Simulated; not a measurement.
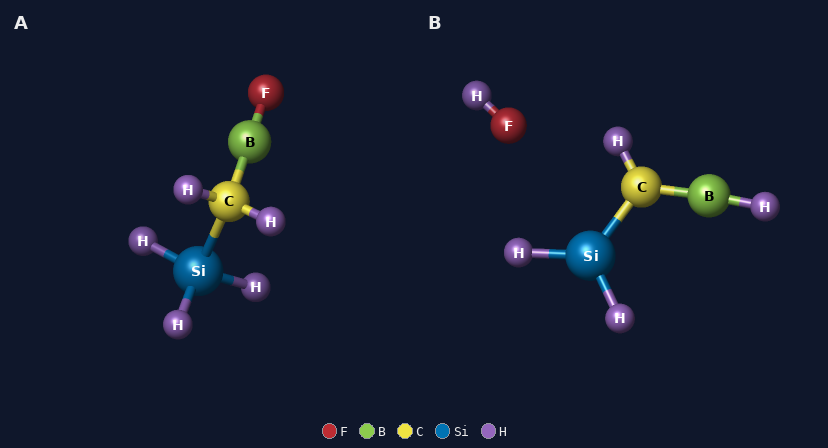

2 stationary structures of one formula. The species has charge +1 and is a spin singlet. Geometries: PBE0-D4/def2-TZVP. Electronic energies: RHF-CCSD(T) (frozen core)/def2-TZVPP, without zero-point energy. No frequency run is at hand to confirm each as a minimum. Each is one conformer, not always the lowest.

**Which structure is the most stable?**

A is lowest; B lies 2.306 eV above it.

Give E(B) − E(A) in eV at these levels too: PBE0-D4/def2-TZVPP; PBE0-D4/def2-TZVP; RHF-CCSD(T) (frozen core)/def2-TZVPP; B3LYP-D4/def2-TZVPP; ωB97M-V/def2-TZVPP; PBE-D4/def2-TZVPP; r2SCAN-D4/def2-TZVPP.

```
                               level  E(B) − E(A) (eV)
                  PBE0-D4/def2-TZVPP            +2.398
                   PBE0-D4/def2-TZVP            +2.440
RHF-CCSD(T) (frozen core)/def2-TZVPP            +2.306
                 B3LYP-D4/def2-TZVPP            +2.242
                  ωB97M-V/def2-TZVPP            +2.349
                   PBE-D4/def2-TZVPP            +2.332
                r2SCAN-D4/def2-TZVPP            +2.451
```

Run times: 14 timed runs behind this (inputs of 9 atoms) needed 2.2 to 49 s of wall time each (median 3.9 s), on 2 threads of Intel Xeon Platinum 8175M. For example: PBE-D4/def2-TZVPP (2 runs), 2.2 to 2.4 s each; CCSD(T)/def2-TZVPP (2 runs), 49 s each. Each time covers all that its run computed. The hosts were shared with other jobs. The program was a development build.
